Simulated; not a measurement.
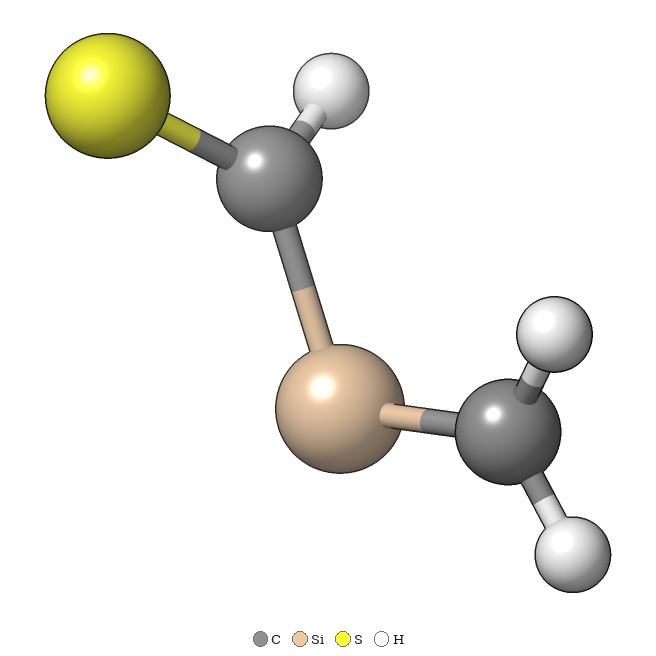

Charge −1, singlet. The computed structure is the end point of a PBE0-D4/def2-TZVPD optimisation. No frequency run is at hand to confirm it as a minimum. Method: RKS r2SCAN-D4/def2-TZVPPD.

Q: What is the dispersion correction?

A: −4.6 kJ/mol.

Time and hardware: the r2SCAN-D4/def2-TZVPPD run behind this (7 atoms in its input) took 6.5 s (wall time) on 2 threads of Arm Neoverse V2. The host was shared, so the time is rough. The program was a development build.
